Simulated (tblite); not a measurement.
## C4H4F2: geometry relaxation

- system: C4H4F2
- method: GFN2-xTB geometry optimisation, gas phase (tblite 0.8.0)

It belongs to a series of runs on one base structure; here: constitutional isomer.

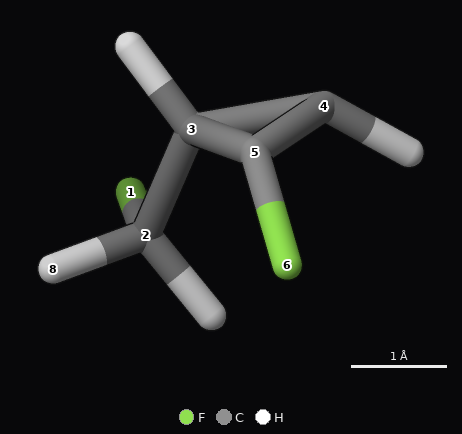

Figure 1. The input geometry (stick view, seen at a tilt; atoms are numbered from 1 in the order of the input). Bond lengths as drawn: C–C 1.35 to 1.49 Å, C–F 1.34 Å and C–H 1.07 to 1.10 Å.

## Input file
```
{"job": {"kind": "relax", "xc": "GFN2-xTB", "basis": "xTB"}, "charge": 0, "multiplicity": 1}
F     -1.858500    -0.473200    -1.016900
C     -0.872200    -0.722600    -0.138300
C     -0.234800     0.559500     0.256400
C      0.907400     1.089500    -0.434900
C      1.082400     0.600200     0.813300
F      1.923400    -0.428100     0.979700
H     -0.169900    -1.423000    -0.607100
H     -1.308500    -1.211300     0.746400
H     -0.950500     1.275700     0.639400
H      1.490000     0.737800    -1.260600
```

The first line tells a small driver script what to run in tblite; the rest is the geometry in Å.

Command:
```bash
OMP_NUM_THREADS=1 python <driver script> task.json out
```

## The program's output
```
step      E/eV     max force
  0    -541.43226    3.564
  1    -541.64651    2.366
  2    -541.85551    1.590
  3    -542.19555    2.702
  4    -542.38474    1.516
  5    -542.58131    1.597
  6    -542.76971    1.349
  7    -542.90233    0.838
  8    -542.98341    0.696
  9    -543.03421    0.594
 10    -543.06727    0.568
 11    -543.07711    0.622
 12    -543.08955    0.516
 13    -543.10021    0.427
 14    -543.11910    0.317
 15    -543.12747    0.307
 16    -543.13832    0.263
 17    -543.14423    0.267
 18    -543.15005    0.219
 19    -543.15447    0.203
 20    -543.15801    0.200
 21    -543.16056    0.125
 22    -543.16194    0.079
 23    -543.16252    0.044
 24    -543.16280    0.043
 25    -543.16300    0.039
 26    -543.16319    0.034
 27    -543.16334    0.032
 28    -543.16347    0.032
 29    -543.16363    0.034
 30    -543.16384    0.040
 31    -543.16404    0.035
 32    -543.16415    0.027
 33    -543.16421    0.024
 34    -543.16426    0.020
 35    -543.16435    0.022
 36    -543.16443    0.025
 37    -543.16447    0.021
 38    -543.16450    0.017
 39    -543.16451    0.013
 40    -543.16453    0.007
```

## Trajectory as extended XYZ (Å, eV, eV/Å), 21 of the 41 frames kept, from step=0 to step=40
```
10
Properties=species:S:1:pos:R:3:forces:R:3 step=0 energy=-541.43226
F    -1.8585   -0.4732   -1.0169   -0.8760  -0.0430  -0.6340
C    -0.8722   -0.7226   -0.1383    0.1520  -0.8680   0.3280
C    -0.2348    0.5595    0.2564   -3.3490   0.5200   1.1020
C     0.9074    1.0895   -0.4349    2.0650   0.2020  -1.4270
C     1.0824    0.6002    0.8133    2.0480  -0.8750  -0.6870
F     1.9234   -0.4281    0.9797    0.5230  -0.1250   1.7820
H    -0.1699   -1.4230   -0.6071    0.0550   0.0710  -0.0740
H    -1.3085   -1.2113    0.7464   -0.0970  -0.0020  -0.1010
H    -0.9505    1.2757    0.6394   -0.3180   0.0800   0.2040
H     1.4900    0.7378   -1.2606   -0.2010   1.0380  -0.4940
10
Properties=species:S:1:pos:R:3:forces:R:3 step=2 energy=-541.85551
F    -1.8842   -0.4782   -1.0347   -0.0550  -0.3710   0.0680
C    -0.8756   -0.7445   -0.1310   -0.5070   0.4540  -0.2190
C    -0.2903    0.5738    0.2840    1.4970   0.0010   0.0260
C     0.9507    1.0870   -0.4458   -0.2960  -0.2640  -0.3760
C     1.1244    0.5787    0.7647   -0.0630  -1.2460  -0.5490
F     1.9450   -0.4368    1.0452    0.2530   0.1700   1.5610
H    -0.1665   -1.4207   -0.6102    0.0830   0.0770  -0.0700
H    -1.3139   -1.2144    0.7445   -0.3040  -0.3140   0.0940
H    -0.9715    1.2889    0.6520   -0.6790   0.5600   0.4560
H     1.4908    0.7707   -1.2911    0.0710   0.9330  -0.9910
10
Properties=species:S:1:pos:R:3:forces:R:3 step=4 energy=-542.38474
F    -1.9246   -0.5108   -1.0545    0.4280  -0.2110   0.4900
C    -0.9105   -0.7453   -0.1332    0.0840   0.8210  -0.0230
C    -0.2745    0.5981    0.3225    0.1780  -0.2360  -0.6150
C     0.9896    1.0606   -0.4778   -0.1020  -0.8160  -0.7960
C     1.1768    0.4618    0.6575   -0.1730  -1.1890   0.9250
F     1.9923   -0.4347    1.2457   -0.5420   0.9750   0.3080
H    -0.1609   -1.4080   -0.6172   -0.4170   0.3880   0.1810
H    -1.3426   -1.2394    0.7449   -0.1780  -0.0740  -0.2130
H    -1.0343    1.3365    0.6979    1.1650  -0.7250  -0.1520
H     1.4976    0.8859   -1.4082   -0.4430   1.0660  -0.1070
10
Properties=species:S:1:pos:R:3:forces:R:3 step=6 energy=-542.76971
F    -1.9295   -0.5431   -1.0400   -0.2320   0.2830  -0.1120
C    -0.9275   -0.7051   -0.1290    0.1030  -0.5180   0.2760
C    -0.2423    0.5956    0.3008   -0.7770  -0.4900  -0.3660
C     1.0060    0.9724   -0.5127    0.6670  -0.9260  -0.0830
C     1.1864    0.3306    0.6152    0.0400   0.5810  -0.1580
F     1.9912   -0.3734    1.4018   -0.3530   0.4900  -0.0290
H    -0.1866   -1.3711   -0.6087   -0.1600   0.1480   0.0860
H    -1.3713   -1.2558    0.7264    0.0820   0.3470  -0.1850
H    -0.9906    1.3204    0.7194    1.2620  -0.4490  -0.1590
H     1.4731    1.0342   -1.4957   -0.6320   0.5340   0.7300
10
Properties=species:S:1:pos:R:3:forces:R:3 step=8 energy=-542.98341
F    -1.9387   -0.5433   -1.0330   -0.3980   0.3080  -0.2540
C    -0.9367   -0.7047   -0.1204   -0.2810  -0.5770  -0.2700
C    -0.2357    0.5615    0.2610    0.0100  -0.4260  -0.0090
C     1.0304    0.8795   -0.5405    0.1110  -0.0740  -0.0770
C     1.1806    0.2904    0.6047    0.2880   0.5010  -0.0250
F     1.9658   -0.3087    1.4721   -0.0190   0.1250   0.1440
H    -0.2073   -1.3480   -0.6007    0.2010  -0.4340  -0.1930
H    -1.3837   -1.2468    0.7122   -0.1060   0.0930   0.3350
H    -0.8923    1.2882    0.7207    0.3500   0.3100   0.0750
H     1.4266    1.1368   -1.4985   -0.1560   0.1760   0.2740
10
Properties=species:S:1:pos:R:3:forces:R:3 step=10 energy=-543.06727
F    -1.9656   -0.5259   -1.0424   -0.0580   0.0620   0.0080
C    -0.9580   -0.7355   -0.1343   -0.0600  -0.0480  -0.1750
C    -0.2280    0.5194    0.2403    0.2660  -0.0450   0.1540
C     1.0453    0.8272   -0.5614   -0.2360   0.3280  -0.1640
C     1.1943    0.2950    0.6026    0.1760  -0.0320   0.3190
F     1.9519   -0.2649    1.5196    0.0710   0.1170   0.0300
H    -0.2090   -1.3656   -0.6095   -0.1370  -0.5100  -0.2080
H    -1.3991   -1.2382    0.7253   -0.1690  -0.0570   0.1220
H    -0.8171    1.2883    0.7242    0.0500   0.1270  -0.0850
H     1.3942    1.2048   -1.4869    0.0980   0.0580   0.0000
10
Properties=species:S:1:pos:R:3:forces:R:3 step=12 energy=-543.08955
F    -1.9813   -0.5138   -1.0477    0.1730  -0.0420   0.1600
C    -0.9687   -0.7552   -0.1476    0.1660   0.1270   0.1700
C    -0.2179    0.5003    0.2427    0.0530  -0.0060   0.0070
C     1.0420    0.8221   -0.5672   -0.0240   0.2690   0.0090
C     1.2084    0.3064    0.6063    0.0810  -0.1620   0.1600
F     1.9549   -0.2459    1.5417    0.0460   0.1950  -0.1330
H    -0.2173   -1.4023   -0.6249   -0.4610  -0.2270  -0.0440
H    -1.4132   -1.2364    0.7366   -0.0590  -0.0060  -0.2520
H    -0.7861    1.2962    0.7202   -0.0460  -0.1270  -0.1510
H     1.3881    1.2333   -1.4827    0.0710  -0.0210   0.0750
10
Properties=species:S:1:pos:R:3:forces:R:3 step=14 energy=-543.11910
F    -1.9721   -0.5112   -1.0386    0.0210   0.1000   0.0210
C    -0.9587   -0.7540   -0.1430   -0.0210  -0.1130   0.0240
C    -0.2115    0.4998    0.2526   -0.0810  -0.0580  -0.1040
C     1.0334    0.8546   -0.5526    0.3130   0.0220  -0.0440
C     1.2153    0.3132    0.6108    0.0120   0.0350  -0.0770
F     1.9715   -0.2397    1.5332    0.1010   0.1550  -0.0190
H    -0.2531   -1.4406   -0.6362   -0.2180  -0.0090   0.0690
H    -1.4216   -1.2383    0.7256   -0.0230   0.0010  -0.0460
H    -0.7972    1.2952    0.7062   -0.0530  -0.1450  -0.0140
H     1.4029    1.2257   -1.4806   -0.0490   0.0110   0.1900
10
Properties=species:S:1:pos:R:3:forces:R:3 step=16 energy=-543.13832
F    -1.9738   -0.4951   -1.0308   -0.0790   0.1420  -0.0760
C    -0.9613   -0.7691   -0.1442   -0.1210  -0.0160  -0.0530
C    -0.1984    0.4771    0.2457    0.0270  -0.0100  -0.0960
C     1.0469    0.8610   -0.5497    0.1810  -0.0860  -0.0210
C     1.2290    0.3167    0.6109    0.0240  -0.0170  -0.0070
F     1.9891   -0.1978    1.5518    0.1080   0.1250  -0.0370
H    -0.3070   -1.4911   -0.6485    0.0300   0.0470   0.0790
H    -1.4421   -1.2380    0.7179   -0.0220  -0.0270   0.1200
H    -0.7746    1.2821    0.6917   -0.1850  -0.1840   0.0350
H     1.4011    1.2588   -1.4674    0.0370   0.0260   0.0560
10
Properties=species:S:1:pos:R:3:forces:R:3 step=18 energy=-543.15005
F    -1.9809   -0.4757   -1.0300   -0.0650   0.0950  -0.0450
C    -0.9719   -0.7790   -0.1473   -0.0700   0.0640  -0.0490
C    -0.1862    0.4589    0.2323    0.0580  -0.0340   0.0200
C     1.0687    0.8527   -0.5520   -0.1100  -0.0460  -0.0460
C     1.2402    0.3119    0.6093    0.0230  -0.0450   0.0840
F     2.0063   -0.1561    1.5686    0.1000   0.0630  -0.0360
H    -0.3427   -1.5189   -0.6507    0.1060   0.0120   0.0140
H    -1.4583   -1.2388    0.7188   -0.0120   0.0400   0.0840
H    -0.7661    1.2586    0.6850   -0.1590  -0.1500   0.0010
H     1.3997    1.2912   -1.4566    0.1290   0.0000  -0.0290
10
Properties=species:S:1:pos:R:3:forces:R:3 step=20 energy=-543.15801
F    -1.9865   -0.4582   -1.0325    0.0130   0.0220   0.0380
C    -0.9806   -0.7799   -0.1504    0.0360  -0.0170  -0.0060
C    -0.1804    0.4509    0.2273   -0.0430  -0.0700   0.0760
C     1.0767    0.8501   -0.5522   -0.1950  -0.0430   0.0120
C     1.2456    0.3095    0.6105   -0.0310   0.0290  -0.0210
F     2.0265   -0.1343    1.5675    0.0860   0.0090   0.0280
H    -0.3545   -1.5282   -0.6477    0.0350   0.0230  -0.0300
H    -1.4651   -1.2365    0.7237   -0.0050   0.1130  -0.0480
H    -0.7847    1.2331    0.6820   -0.0080  -0.0550  -0.0120
H     1.4118    1.2980   -1.4507    0.1130  -0.0110  -0.0370
10
Properties=species:S:1:pos:R:3:forces:R:3 step=22 energy=-543.16194
F    -1.9866   -0.4493   -1.0319    0.0410  -0.0120   0.0370
C    -0.9811   -0.7803   -0.1523    0.0340  -0.0460   0.0150
C    -0.1827    0.4468    0.2319   -0.0470  -0.0340   0.0260
C     1.0675    0.8526   -0.5507   -0.0290  -0.0290  -0.0070
C     1.2453    0.3136    0.6125   -0.0210   0.0260  -0.0460
F     2.0409   -0.1300    1.5598    0.0180   0.0290   0.0100
H    -0.3536   -1.5293   -0.6477   -0.0110   0.0250  -0.0390
H    -1.4663   -1.2292    0.7243   -0.0280   0.0520  -0.0530
H    -0.8013    1.2200    0.6803    0.0340   0.0150   0.0290
H     1.4268    1.2899   -1.4485    0.0080  -0.0260   0.0280
10
Properties=species:S:1:pos:R:3:forces:R:3 step=24 energy=-543.16280
F    -1.9852   -0.4473   -1.0299    0.0130  -0.0060  -0.0080
C    -0.9801   -0.7832   -0.1526    0.0000   0.0020   0.0040
C    -0.1836    0.4425    0.2333    0.0070   0.0130   0.0100
C     1.0639    0.8509   -0.5516    0.0190  -0.0100  -0.0200
C     1.2452    0.3156    0.6124    0.0120  -0.0170   0.0040
F     2.0441   -0.1246    1.5599   -0.0070   0.0400  -0.0150
H    -0.3560   -1.5317   -0.6510    0.0050   0.0060  -0.0280
H    -1.4694   -1.2254    0.7223   -0.0340  -0.0140   0.0010
H    -0.7991    1.2179    0.6807   -0.0030   0.0110   0.0370
H     1.4291    1.2900   -1.4460   -0.0130  -0.0240   0.0140
10
Properties=species:S:1:pos:R:3:forces:R:3 step=26 energy=-543.16319
F    -1.9842   -0.4464   -1.0296   -0.0060   0.0060  -0.0290
C    -0.9802   -0.7847   -0.1524   -0.0110   0.0210  -0.0020
C    -0.1830    0.4404    0.2339    0.0150   0.0150   0.0110
C     1.0644    0.8471   -0.5533   -0.0050   0.0070  -0.0010
C     1.2462    0.3142    0.6113    0.0110  -0.0150   0.0190
F     2.0456   -0.1172    1.5617    0.0050   0.0220  -0.0050
H    -0.3579   -1.5323   -0.6543    0.0070   0.0000  -0.0020
H    -1.4740   -1.2245    0.7210   -0.0120  -0.0310   0.0070
H    -0.7966    1.2166    0.6837    0.0000  -0.0020   0.0200
H     1.4286    1.2914   -1.4445   -0.0050  -0.0220  -0.0170
10
Properties=species:S:1:pos:R:3:forces:R:3 step=28 energy=-543.16347
F    -1.9832   -0.4461   -1.0314   -0.0020   0.0140  -0.0190
C    -0.9806   -0.7840   -0.1520   -0.0120   0.0030  -0.0070
C    -0.1829    0.4412    0.2358   -0.0040  -0.0110   0.0030
C     1.0640    0.8451   -0.5541   -0.0150   0.0120   0.0220
C     1.2467    0.3123    0.6105   -0.0060   0.0130   0.0010
F     2.0474   -0.1126    1.5618    0.0200   0.0020   0.0140
H    -0.3567   -1.5299   -0.6561   -0.0060   0.0070   0.0220
H    -1.4771   -1.2257    0.7202    0.0110  -0.0180  -0.0170
H    -0.7974    1.2160    0.6881    0.0210  -0.0040   0.0050
H     1.4288    1.2884   -1.4454   -0.0070  -0.0190  -0.0250
10
Properties=species:S:1:pos:R:3:forces:R:3 step=30 energy=-543.16384
F    -1.9816   -0.4446   -1.0356    0.0120   0.0180   0.0080
C    -0.9818   -0.7824   -0.1521   -0.0030  -0.0190  -0.0080
C    -0.1836    0.4420    0.2393   -0.0180  -0.0270  -0.0060
C     1.0619    0.8455   -0.5532   -0.0020   0.0020   0.0230
C     1.2469    0.3117    0.6107   -0.0130   0.0300  -0.0150
F     2.0511   -0.1076    1.5614    0.0170  -0.0080   0.0200
H    -0.3551   -1.5263   -0.6566   -0.0110   0.0090   0.0270
H    -1.4799   -1.2294    0.7174    0.0150   0.0070  -0.0360
H    -0.7973    1.2157    0.6944    0.0240   0.0000  -0.0020
H     1.4284    1.2803   -1.4484   -0.0220  -0.0130  -0.0110
10
Properties=species:S:1:pos:R:3:forces:R:3 step=32 energy=-543.16415
F    -1.9798   -0.4411   -1.0389    0.0120   0.0160   0.0140
C    -0.9833   -0.7825   -0.1530    0.0100  -0.0060  -0.0030
C    -0.1840    0.4399    0.2418   -0.0010  -0.0060   0.0010
C     1.0600    0.8462   -0.5518    0.0070  -0.0090   0.0000
C     1.2475    0.3130    0.6118    0.0030   0.0080  -0.0010
F     2.0554   -0.1010    1.5625   -0.0010  -0.0060   0.0060
H    -0.3565   -1.5258   -0.6564    0.0060  -0.0050   0.0060
H    -1.4829   -1.2328    0.7131   -0.0030   0.0120  -0.0160
H    -0.7936    1.2150    0.6992   -0.0070  -0.0020  -0.0050
H     1.4260    1.2738   -1.4508   -0.0270  -0.0030  -0.0020
10
Properties=species:S:1:pos:R:3:forces:R:3 step=34 energy=-543.16426
F    -1.9789   -0.4387   -1.0387    0.0060   0.0120  -0.0020
C    -0.9833   -0.7832   -0.1536    0.0100   0.0090   0.0030
C    -0.1835    0.4383    0.2420    0.0130   0.0100   0.0090
C     1.0601    0.8456   -0.5515    0.0000  -0.0060  -0.0080
C     1.2482    0.3139    0.6125    0.0100  -0.0090   0.0110
F     2.0564   -0.0988    1.5637   -0.0060  -0.0030  -0.0010
H    -0.3575   -1.5274   -0.6562    0.0130  -0.0100  -0.0060
H    -1.4841   -1.2327    0.7111   -0.0110   0.0010   0.0070
H    -0.7919    1.2142    0.6994   -0.0180  -0.0060  -0.0060
H     1.4233    1.2735   -1.4512   -0.0180   0.0000  -0.0070
10
Properties=species:S:1:pos:R:3:forces:R:3 step=36 energy=-543.16443
F    -1.9762   -0.4342   -1.0390    0.0100   0.0040  -0.0180
C    -0.9820   -0.7831   -0.1540    0.0010   0.0090   0.0090
C    -0.1825    0.4375    0.2440    0.0100   0.0080   0.0090
C     1.0600    0.8439   -0.5513   -0.0070   0.0020  -0.0040
C     1.2494    0.3144    0.6135    0.0060  -0.0100   0.0080
F     2.0579   -0.0966    1.5652   -0.0020  -0.0020  -0.0030
H    -0.3561   -1.5281   -0.6558    0.0030   0.0000  -0.0100
H    -1.4867   -1.2327    0.7080   -0.0070  -0.0070   0.0230
H    -0.7924    1.2129    0.7005   -0.0100  -0.0050  -0.0060
H     1.4176    1.2707   -1.4536   -0.0030   0.0020  -0.0070
10
Properties=species:S:1:pos:R:3:forces:R:3 step=38 energy=-543.16450
F    -1.9738   -0.4321   -1.0405    0.0140   0.0000  -0.0100
C    -0.9813   -0.7824   -0.1536   -0.0040  -0.0040   0.0060
C    -0.1823    0.4381    0.2460   -0.0030  -0.0060   0.0010
C     1.0592    0.8435   -0.5510   -0.0030   0.0010   0.0020
C     1.2499    0.3143    0.6140   -0.0020   0.0020  -0.0040
F     2.0588   -0.0964    1.5652    0.0030  -0.0030   0.0000
H    -0.3542   -1.5267   -0.6558   -0.0070   0.0060  -0.0010
H    -1.4880   -1.2333    0.7071    0.0010   0.0000   0.0100
H    -0.7942    1.2124    0.7017    0.0030   0.0000  -0.0040
H     1.4148    1.2673   -1.4556   -0.0020   0.0030   0.0000
10
Properties=species:S:1:pos:R:3:forces:R:3 step=40 energy=-543.16453
F    -1.9721   -0.4314   -1.0417    0.0070  -0.0010  -0.0020
C    -0.9814   -0.7824   -0.1531   -0.0010  -0.0050   0.0000
C    -0.1822    0.4379    0.2467   -0.0040  -0.0050  -0.0010
C     1.0587    0.8436   -0.5508    0.0010  -0.0020   0.0010
C     1.2501    0.3144    0.6140   -0.0020   0.0030  -0.0050
F     2.0592   -0.0966    1.5649    0.0020  -0.0020  -0.0010
H    -0.3543   -1.5262   -0.6560   -0.0040   0.0010   0.0060
H    -1.4884   -1.2334    0.7078    0.0010   0.0040  -0.0030
H    -0.7946    1.2123    0.7016    0.0030   0.0020   0.0010
H     1.4139    1.2667   -1.4561   -0.0030   0.0030   0.0030
```

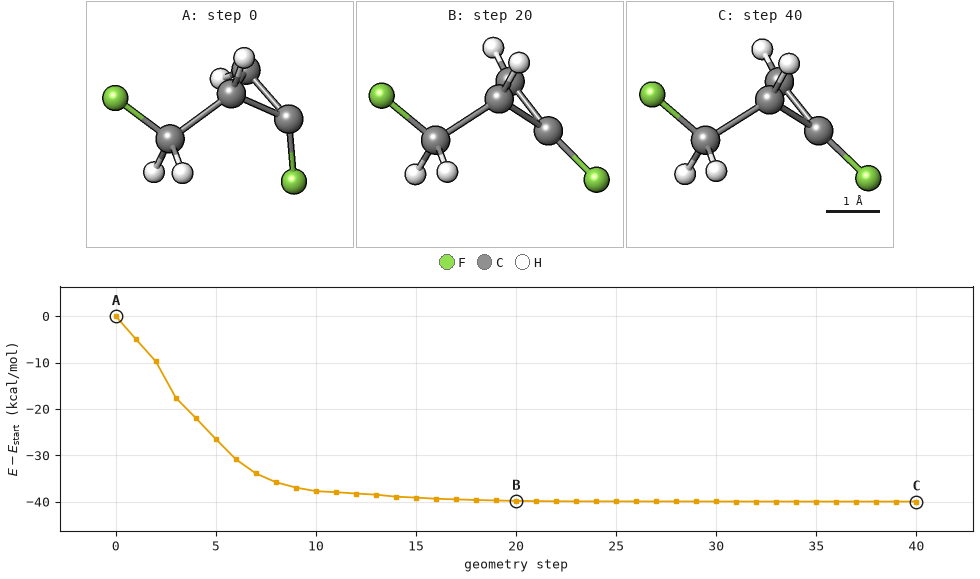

Figure 2. Frames of the relaxation (ball-and-stick view, seen at a tilt) above the curves, on which the letters mark them (steps are counted from 0).

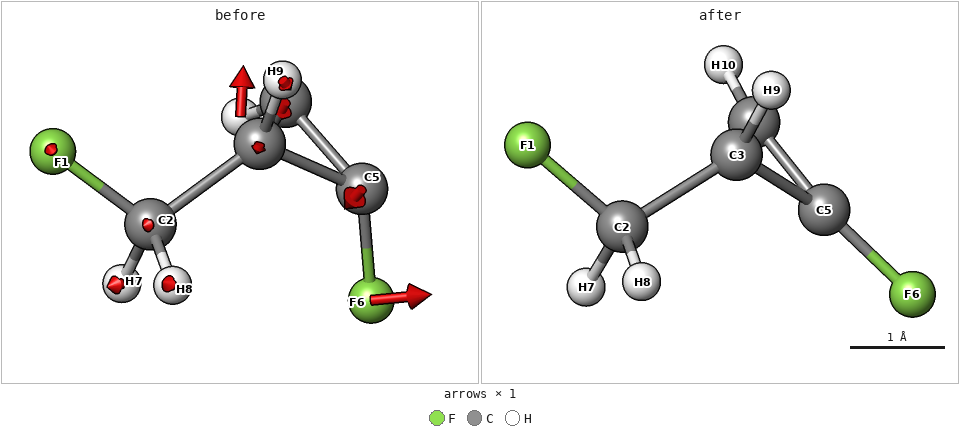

Figure 3. Before (left) and after (right) the relaxation, at one scale (ball-and-stick view, seen at a tilt). The red arrows give the displacements, at true length. The energy falls by 39.9 kcal/mol in 40 geometry steps. Largest force component: 3.3 eV/Å at the start, 0.007 eV/Å at the end. The largest move after the best rigid fit is that of F6, 0.69 Å. Largest moves by element: F 0.69 Å, H 0.56 Å, C 0.39 Å. Among the contacts that change: C3–C4 1.436 → 1.530 Å, C4–C5 1.352 → 1.294 Å, C3–C5 1.431 → 1.484 Å, F1–C2 1.344 → 1.376 Å. Among the angles that change: C4–C5–F6 118.3° → 150.5°, C5–C4–H10 121.5° → 151.9°, C3–C5–F6 127.2° → 143.1°. (Atoms are counted from 1 in the order of the input.)

## Key numbers

- outcome: converged
- total energy: −543.1645 eV
- hardware: 1 CPU thread, shared host
- peak memory: 0.18 GiB

Cost: the GFN2-xTB geometry optimisation behind this (10 atoms in its input) took 0.24 s of wall time on one thread of Arm Neoverse N1. The machine was shared with other jobs.
